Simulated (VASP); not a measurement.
# Germanene and its bilayer, part 2 of 5

Aim: relax germanene, place its levels against the vacuum, then find how two sheets stack and bind.

VASP 6.6.1, plane waves and PAW; the level of theory is named at each step.

So far. Step 2 (Relaxing the monolayer): The run ended after 5 ionic steps, 0.001 eV below its first step, once forces and stress met EDIFFG = -0.015. Step 3 (A second relaxation): The start already met the threshold, so nothing moved.

### Step 4. Vacuum level and density of states

Level of this step: optB86b-vdW; plane waves and PAW (Ge) (VASP).

A static run writes the electrostatic potential without exchange and correlation (LVHAR), which is flat in the vacuum and gives the level to count from. The dipole correction cancels the field that unlike faces would set up across the vacuum.

The input, INCAR:

```
SYSTEM = Ge
PREC = Normal
ENCUT = 350
EDIFF = 1E-06
NELM = 120
ISMEAR = 0
SIGMA = 0.03
LREAL = .FALSE.
ALGO = Fast
GGA = MK
AGGAC = 0
LUSE_VDW = .TRUE.
PARAM1 = 0.1234
PARAM2 = 1
LASPH = .TRUE.
NBANDS = 10
LORBIT = 11
LWAVE = .FALSE.
LCHARG = .TRUE.
IDIPOL = 3
LDIPOL = .TRUE.
DIPOL = 0.5 0.5 0.5
LVHAR = .TRUE.
LVACPOTAV = .TRUE.
NEDOS = 1500
LELF = .TRUE.
```

The input, POSCAR:

```
Ge
1.0
    4.0461999356      0.0000000000      0.0000000000
   -2.0230999678      3.5041119331      0.0000000000
    0.0000000000      0.0000000000     22.0000000000
Ge
2
Direct
    0.3333333333      0.6666666667      0.4838564851
    0.6666666667      0.3333333333      0.5161435149
```

The input, KPOINTS:

```
Automatic mesh
0
Gamma
9 9 1
0 0 0
```

The input, KPOINTS_OPT:

```
Line mode
14
Line-mode
Reciprocal
  0.00000000   0.00000000   0.00000000 GAMMA
  0.50000000   0.00000000   0.00000000 M

  0.50000000   0.00000000   0.00000000 M
  0.33333333   0.33333333   0.00000000 K

  0.33333333   0.33333333   0.00000000 K
  0.00000000   0.00000000   0.00000000 GAMMA
```

The projector-augmented-wave data sets are Ge (PBE family, release 64).

Command:

```bash
$ mpirun -np 4 vasp_std
```

The log of the run:

```text
[banner, memory and clock lines left out]
running    4 mpi-ranks, on    1 nodes
 distrk:  each k-point on    4 cores,    1 groups
 distr:  one band on    1 cores,    4 groups

 POSCAR found type information on POSCAR Ge
 POSCAR found :  1 types and       2 ions
 [... a notice as in an earlier step ...]

 [... a notice as in an earlier step ...]

 LDA part: xc-table for (Slater+PW92), standard interpolation
|                                                                             |
|           W    W    AA    RRRRR   N    N  II  N    N   GGGG   !!!           |
|           W    W   A  A   R    R  NN   N  II  NN   N  G    G  !!!           |
|           W    W  A    A  R    R  N N  N  II  N N  N  G       !!!           |
|           W WW W  AAAAAA  RRRRR   N  N N  II  N  N N  G  GGG   !            |
|           WW  WW  A    A  R   R   N   NN  II  N   NN  G    G                |
|           W    W  A    A  R    R  N    N  II  N    N   GGGG   !!!           |
|                                                                             |
|     The number of bands has been changed from the values supplied in        |
|     The orbitals not found in the WAVECAR file will be initialized with     |
|     random numbers, which is usually adequate. For correlated               |
|     calculations, however, you should redo the groundstate calculation.     |
|     I found NBANDS = 10. Now, NBANDS = 12.                                  |
|                                                                             |

 POSCAR, INCAR and KPOINTS ok, starting setup
 FFT: planning ... GRIDC
 FFT: planning ... GRID_SOFT
 FFT: planning ... GRID
 WAVECAR not read
 entering main loop
       N       E                     dE             d eps       ncg     rms          rms(c)
DAV:   1     0.366026404532E+02    0.36603E+02   -0.17128E+03   288   0.295E+02
DAV:   2    -0.154004677537E+01   -0.38143E+02   -0.35286E+02   404   0.631E+01
DAV:   3    -0.539580438584E+01   -0.38558E+01   -0.38393E+01   376   0.247E+01
DAV:   4    -0.546897762456E+01   -0.73173E-01   -0.73038E-01   392   0.418E+00
DAV:   5    -0.546984030765E+01   -0.86268E-03   -0.86267E-03   388   0.382E-01    0.264E+00
RMM:   6    -0.537384804016E+01    0.95992E-01   -0.43723E-02   305   0.825E-01    0.159E+00
RMM:   7    -0.531517299556E+01    0.58675E-01   -0.12358E-01   347   0.144E+00    0.157E-01
RMM:   8    -0.531108908989E+01    0.40839E-02   -0.63524E-03   365   0.471E-01    0.521E-02
RMM:   9    -0.531065777973E+01    0.43131E-03   -0.15073E-03   383   0.214E-01    0.365E-02
RMM:  10    -0.530807860566E+01    0.25792E-02   -0.98238E-04   414   0.163E-01    0.278E-02
RMM:  11    -0.530779716685E+01    0.28144E-03   -0.42979E-04   408   0.113E-01    0.190E-02
RMM:  12    -0.530844753728E+01   -0.65037E-03   -0.29525E-04   425   0.101E-01    0.107E-02
RMM:  13    -0.530864456524E+01   -0.19703E-03   -0.33672E-05   403   0.293E-02    0.679E-03
RMM:  14    -0.530905263596E+01   -0.40807E-03   -0.14502E-04   429   0.401E-02    0.280E-03
RMM:  15    -0.530907360595E+01   -0.20970E-04   -0.71053E-06   392   0.108E-02    0.166E-03
RMM:  16    -0.530913503917E+01   -0.61433E-04   -0.11136E-05   396   0.969E-03    0.659E-04
RMM:  17    -0.530914621923E+01   -0.11180E-04   -0.22567E-06   385   0.426E-03    0.706E-04
RMM:  18    -0.530915118552E+01   -0.49663E-05   -0.80307E-07   362   0.236E-03    0.185E-04
RMM:  19    -0.530915262213E+01   -0.14366E-05   -0.19122E-07   345   0.139E-03    0.168E-04
RMM:  20    -0.530915284210E+01   -0.21997E-06   -0.23297E-08   316   0.792E-04
|                                                                             |
|           W    W    AA    RRRRR   N    N  II  N    N   GGGG   !!!           |
|           W    W   A  A   R    R  NN   N  II  NN   N  G    G  !!!           |
|           W    W  A    A  R    R  N N  N  II  N N  N  G       !!!           |
|           W WW W  AAAAAA  RRRRR   N  N N  II  N  N N  G  GGG   !            |
|           WW  WW  A    A  R   R   N   NN  II  N   NN  G    G                |
|           W    W  A    A  R    R  N    N  II  N    N   GGGG   !!!           |
|                                                                             |
|     Did not find any points to average over, which means that no vacuum     |
|     field-free region was found. Please increase the size of  your cell     |
|     in the dimension of the dipole correction to obtain accurate            |
|     workfunction values.                                                    |
|                                                                             |

   1 F= -.53091528E+01 E0= -.53087349E+01  d E =-.835836E-03
 Start KPOINTS_OPT (optional k-point list driver)
k-point batch [1-12\42]
       N       E                     dE             ncg
DAV:   1    -0.357403576909E+03   -0.11947E+04      288
DAV:   2    -0.721026135765E+03   -0.36362E+03      472
DAV:   3    -0.758698061840E+03   -0.37672E+02      368
DAV:   4    -0.759253850812E+03   -0.55579E+00      368
DAV:   5    -0.759261058059E+03   -0.72072E-02      336
DAV:   6    -0.759261285980E+03   -0.22792E-03      372
DAV:   7    -0.759261289311E+03   -0.33312E-05      372
DAV:   8    -0.759261289413E+03   -0.10151E-06      264
[...]
k-point batch [37-42\42]
       N       E                     dE             ncg
DAV:   1     0.772281202984E+03   -0.29195E+03      144
DAV:   2     0.603037657287E+03   -0.16924E+03      252
DAV:   3     0.580993613909E+03   -0.22044E+02      180
DAV:   4     0.580653185063E+03   -0.34043E+00      160
DAV:   5     0.580646834617E+03   -0.63504E-02      180
DAV:   6     0.580646711288E+03   -0.12333E-03      184
DAV:   7     0.580646710673E+03   -0.61437E-06      184
```

Elapsed: 22 s, on 4 MPI ranks of Intel Xeon 6975P-C (Granite Rapids), shared host; peak memory 0.98 GiB.

From OUTCAR (step 4):

```text
The static configuration has the point symmetry D_3d.

 Found     12 irreducible k-points:

   k-points           NKPTS =     12   k-points in BZ     NKDIM =     12   number of bands    NBANDS=     12

   NELECT =       8.0000    total number of electrons

 E-fermi :  -3.4239

 k-point     1 :       0.0000    0.0000    0.0000
  band No.  band energies     occupation
      1     -14.5886      2.00000
      2      -6.9784      2.00000
      3      -3.7886      2.00000
      4      -3.7886      2.00000
      5      -2.8866      0.00000
      6      -1.3285      0.00000
      7       0.4017      0.00000
      8       0.4781      0.00000
      9       0.4781      0.00000
    ...

 k-point     2 :       0.1111    0.0000    0.0000
  band No.  band energies     occupation
      1     -14.4549      2.00000
      2      -7.1079      2.00000
      3      -4.9835      2.00000
      4      -4.0531      2.00000
      5      -1.7065      0.00000
      6      -1.2570      0.00000
      7       0.3570      0.00000
      8       0.5551      0.00000
      9       0.9629      0.00000
    ...

Total vdW correction in eV:      1.8194937

  Total        0.0022459      0.0022459     -0.0068701      0.0000000     -0.0000000      0.0000000
  in kB        0.0115357      0.0115357     -0.0352881      0.0000000     -0.0000000      0.0000000
  external PRESSURE =      -0.0040722 kB  Pullay stress =       0.0000000 kB

 POSITION                                       TOTAL-FORCE (eV/Angst)
 -----------------------------------------------------------------------------------
     -0.00000      2.33607     10.64484        -0.000000     -0.000000      0.000745
      2.02310      1.16804     11.35516         0.000000      0.000000     -0.000745
 -----------------------------------------------------------------------------------
    total drift:                                0.000000     -0.000000      0.000000

  FREE ENERGIE OF THE ION-ELECTRON SYSTEM (eV)
  ---------------------------------------------------
  free  energy   TOTEN  =        -5.3091528421 eV

  energy  without entropy=       -5.3083170057  energy(sigma->0) =       -5.30873492

Total vdW correction in eV:      1.8194914

 vacuum level on the upper side and lower side of the slab         1.161         1.161

[... 9 parts as in an earlier step ...]

[... 5 further parts left out ...]
```

This step gave:

| Item | Value |
| --- | --- |
| electronic cycles | 20 |
| vacuum levels | 1.161, 1.161 eV |
| work functions of the upper and lower face | 4.585, 4.585 eV |

The electronic bands at the labelled points (eV, zero at the Fermi level; # counts the bands kept):

```tsv
point	#1	#2	#3	#4	#5	#6	#7	#8
Γ	-11.16	-3.55	-0.36	-0.36	0.54	2.10	3.83	3.90
M	-9.16	-7.32	-1.88	-1.16	0.67	1.71	5.22	6.02
K	-8.16	-8.16	-3.60	0.00	0.00	4.34	6.16	6.16
Γ	-11.16	-3.55	-0.36	-0.36	0.54	2.10	3.83	3.90
```

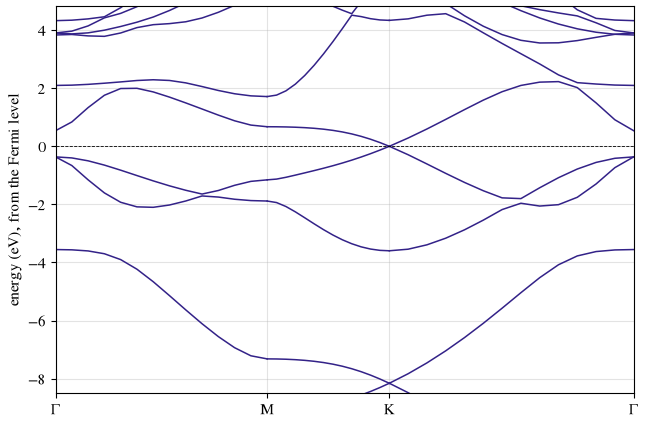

Electronic bands along the path.

Zero at the Fermi level. The planar average of the electrostatic potential by height:

```tsv
height (Å)	planar average of the electrostatic potential (eV)
0	4.59
2	4.59
4	4.59
6	4.59
8	4.55
10	-1.43
12	-1.43
14	4.55
16	4.59
18	4.59
20	4.59
```

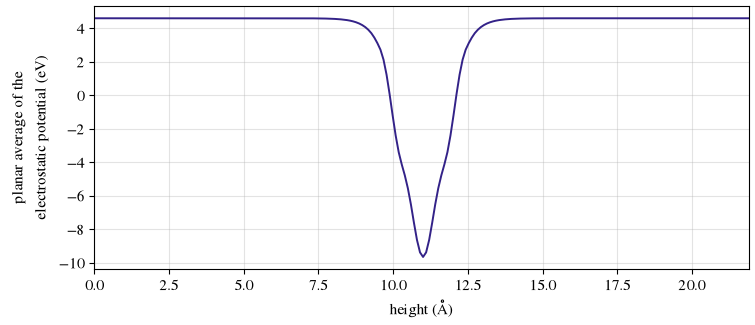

Planar average of the electrostatic potential against height.

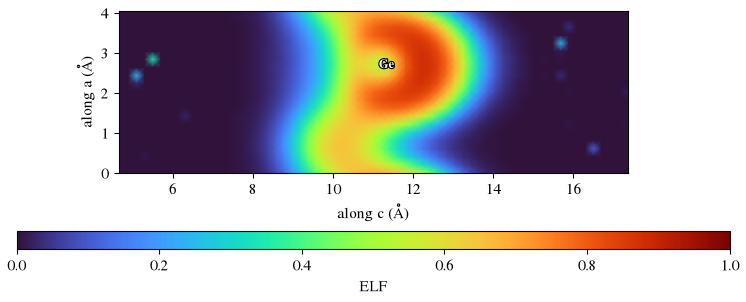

ELF in the ca plane at fractional y = 0.333, with atoms of Ge within 0.2 Å of it. It is the smooth field of the valence electrons, not physical close to the nuclei. The far vacuum is left out of the map.

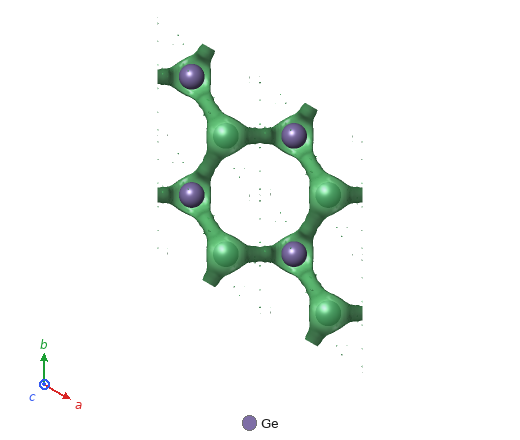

Surface of ELF = 0.85. 2×2×1 cells are drawn.

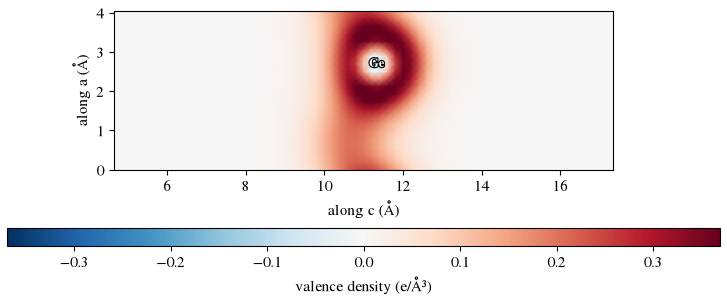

Valence density in the ca plane at fractional y = 0.333, with atoms of Ge within 0.2 Å of it. It is the smooth field of the valence electrons, not physical close to the nuclei. The far vacuum is left out of the map.

The vacuum level lies 4.58 eV above the Fermi level at the upper face; both faces agree, as the slab has next to no dipole.

The program found no field-free point at its default tolerance, but its printed level agrees with the flat part of the planar average.

### Step 5. The slab in a field, field -0.1

A field across the slab, with the atoms held, gives the electronic response: the dipole changes linearly with the field, and the energy has a linear term from the slab's own dipole and a quadratic one from its polarisability.

INCAR: that of step 4 with these lines changed.

```diff
@@ -18,3 +18,4 @@
 LWAVE = .FALSE.
-LCHARG = .TRUE.
+LCHARG = .FALSE.
+KPAR = 4
 IDIPOL = 3
@@ -22,5 +23,2 @@
 DIPOL = 0.5 0.5 0.5
-LVHAR = .TRUE.
-LVACPOTAV = .TRUE.
-NEDOS = 1500
-LELF = .TRUE.
+EFIELD = -0.1
```

POSCAR is that of step 4.

KPOINTS is that of step 4.

Command:

```bash
$ mpirun -np 4 vasp_std
```

The log of the run:

```text
[... set-up lines as in an earlier step ...]
 entering main loop
       N       E                     dE             d eps       ncg     rms          rms(c)
DAV:   1     0.384219662124E+02    0.38422E+02   -0.17020E+03   240   0.354E+02
DAV:   2    -0.226263148831E+01   -0.40685E+02   -0.37026E+02   378   0.683E+01
DAV:   3    -0.542464777581E+01   -0.31620E+01   -0.31567E+01   286   0.264E+01
DAV:   4    -0.547643492507E+01   -0.51787E-01   -0.51777E-01   416   0.400E+00
DAV:   5    -0.547663070198E+01   -0.19578E-03   -0.19577E-03   358   0.203E-01    0.265E+00
RMM:   6    -0.537575003879E+01    0.10088E+00   -0.52506E-02   250   0.104E+00    0.159E+00
RMM:   7    -0.531746088585E+01    0.58289E-01   -0.11883E-01   300   0.166E+00    0.201E-01
RMM:   8    -0.531608292890E+01    0.13780E-02   -0.83927E-03   331   0.598E-01    0.128E-01
RMM:   9    -0.531213869647E+01    0.39442E-02   -0.22385E-03   320   0.288E-01    0.450E-02
RMM:  10    -0.531191907266E+01    0.21962E-03   -0.48877E-04   343   0.126E-01    0.357E-02
RMM:  11    -0.530958727384E+01    0.23318E-02   -0.11359E-03   337   0.171E-01    0.266E-02
RMM:  12    -0.530956111947E+01    0.26154E-04   -0.23641E-04   330   0.844E-02    0.188E-02
RMM:  13    -0.531015386636E+01   -0.59275E-03   -0.31263E-04   339   0.119E-01    0.844E-03
RMM:  14    -0.531015750360E+01   -0.36372E-05   -0.35706E-05   336   0.396E-02    0.454E-03
RMM:  15    -0.531038124310E+01   -0.22374E-03   -0.68184E-05   351   0.374E-02    0.341E-03
RMM:  16    -0.531040871747E+01   -0.27474E-04   -0.37368E-06   303   0.101E-02    0.274E-03
RMM:  17    -0.531051060744E+01   -0.10189E-03   -0.30057E-05   330   0.183E-02    0.718E-04
RMM:  18    -0.531051233805E+01   -0.17306E-05   -0.19920E-06   304   0.509E-03    0.559E-04
RMM:  19    -0.531052294578E+01   -0.10608E-04   -0.27906E-06   302   0.495E-03    0.173E-04
RMM:  20    -0.531052450266E+01   -0.15569E-05   -0.53336E-07   278   0.223E-03    0.942E-05
RMM:  21    -0.531052510653E+01   -0.60387E-06   -0.83317E-08   249   0.119E-03
   1 F= -.53105251E+01 E0= -.53101132E+01  d E =-.823772E-03
```

Elapsed: 63 s, on 4 MPI ranks; peak memory 1.8 GiB.

Parts of OUTCAR (step 5):

```text
   NELECT =       8.0000    total number of electrons

 dipolmoment           0.000000      0.000000     -0.027442 electrons x Angstroem

 E-fermi :  -3.4246

 k-point     1 :       0.0000    0.0000    0.0000
  band No.  band energies     occupation
      1     -14.5892      2.00000
      2      -6.9791      2.00000
      3      -3.7893      2.00000
      4      -3.7893      2.00000
      5      -2.8875      0.00000
      6      -1.3357      0.00000
      7       0.2670      0.00000
      8       0.4774      0.00000
      9       0.4774      0.00000
    ...

Total vdW correction in eV:      1.8194750

  Total        0.0032210      0.0032210     -0.0093634      0.0000000      0.0000000      0.0000000
  in kB        0.0165447      0.0165447     -0.0480944      0.0000000      0.0000000      0.0000000
  external PRESSURE =      -0.0050017 kB  Pullay stress =       0.0000000 kB

 POSITION                                       TOTAL-FORCE (eV/Angst)
 -----------------------------------------------------------------------------------
     -0.00000      2.33607     10.64484         0.000000      0.000000      0.000489
      2.02310      1.16804     11.35516        -0.000000     -0.000000     -0.000489
 -----------------------------------------------------------------------------------
    total drift:                               -0.000000      0.000000      0.000104

  FREE ENERGIE OF THE ION-ELECTRON SYSTEM (eV)
  ---------------------------------------------------
  free  energy   TOTEN  =        -5.3105251065 eV

  energy  without entropy=       -5.3097013350  energy(sigma->0) =       -5.31011322

Total vdW correction in eV:      1.8194747

 vacuum level on the upper side and lower side of the slab         1.746         0.273

[... 8 parts as in an earlier step ...]

[... 9 further parts left out ...]
```

Numbers from this step:

```
electronic cycles       : 21
free energy (TOTEN)     : -5.311 eV
energy at zero smearing : -5.310 eV
Fermi energy            : -3.425 eV
dipole moment           : 0, 0, -0.02744 e·Å
```

VASP counts the dipole in electrons times Å, so a positive number points the physical dipole along −c. A positive EFIELD is likewise a physical field along −c.

Energy at zero smearing: -5.31011 eV.

### Step 6. The slab in a field, field 0.1

INCAR: that of step 5 with these lines changed.

```diff
@@ -23,2 +23,2 @@
 DIPOL = 0.5 0.5 0.5
-EFIELD = -0.1
+EFIELD = 0.1
```

POSCAR is that of step 5.

KPOINTS is that of step 5.

Command:

```bash
$ mpirun -np 4 vasp_std
```

The log of the run:

```text
[... set-up lines as in an earlier step ...]
 entering main loop
       N       E                     dE             d eps       ncg     rms          rms(c)
DAV:   1     0.385440924337E+02    0.38544E+02   -0.16976E+03   240   0.354E+02
DAV:   2    -0.214005049428E+01   -0.40684E+02   -0.36907E+02   370   0.677E+01
DAV:   3    -0.543549800900E+01   -0.32954E+01   -0.32909E+01   308   0.269E+01
DAV:   4    -0.547657268525E+01   -0.41075E-01   -0.41070E-01   398   0.356E+00
[...]
RMM:  19    -0.531052295297E+01   -0.10622E-04   -0.27926E-06   300   0.495E-03    0.171E-04
RMM:  20    -0.531052450011E+01   -0.15471E-05   -0.52728E-07   275   0.223E-03    0.963E-05
RMM:  21    -0.531052510026E+01   -0.60016E-06   -0.80933E-08   249   0.118E-03
   1 F= -.53105251E+01 E0= -.53101132E+01  d E =-.823772E-03
```

Elapsed: 62 s, on 4 MPI ranks; peak memory 1.8 GiB.

From OUTCAR (step 6):

```text
  Total        0.0032206      0.0032206     -0.0093606      0.0000000      0.0000000      0.0000000
  in kB        0.0165423      0.0165423     -0.0480803      0.0000000      0.0000000      0.0000000
  external PRESSURE =      -0.0049986 kB  Pullay stress =       0.0000000 kB

 POSITION                                       TOTAL-FORCE (eV/Angst)
 -----------------------------------------------------------------------------------
     -0.00000      2.33607     10.64484         0.000000      0.000000      0.000490
      2.02310      1.16804     11.35516        -0.000000      0.000000     -0.000490
 -----------------------------------------------------------------------------------
    total drift:                                0.000000     -0.000000     -0.000101

  FREE ENERGIE OF THE ION-ELECTRON SYSTEM (eV)
  ---------------------------------------------------
  free  energy   TOTEN  =        -5.3105251003 eV

  energy  without entropy=       -5.3097013281  energy(sigma->0) =       -5.31011321

[... 2 parts as in an earlier step ...]

[... 1 further part left out ...]
[key lines of the parts left out:]
E-fermi :  -3.4246
```

This step gave:

```
dipole moment : 0, 0, 0.02744 e·Å
```

Energy at zero smearing: -5.31011 eV.

(Part 2 of 5 ends here.)

[Lines on the potential files, build, host, timing and source positions are cut from VASP's logs without a mark.]

[Logs are printed without paths, hosts, clocks, repeated set-up lines and the standing remarks that a program may print on its own settings, such as how far it seeks lower states.]

[Hosts, paths, dates, database ids (printed as entryN), source tags and the programs' standing remarks are cut or masked in the printed files.]

[Runs that stopped without an error message from VASP are left out.]

[In band tables of VASP the shares of atoms and orbitals are scaled to a sum of 1 inside the atoms' spheres.]
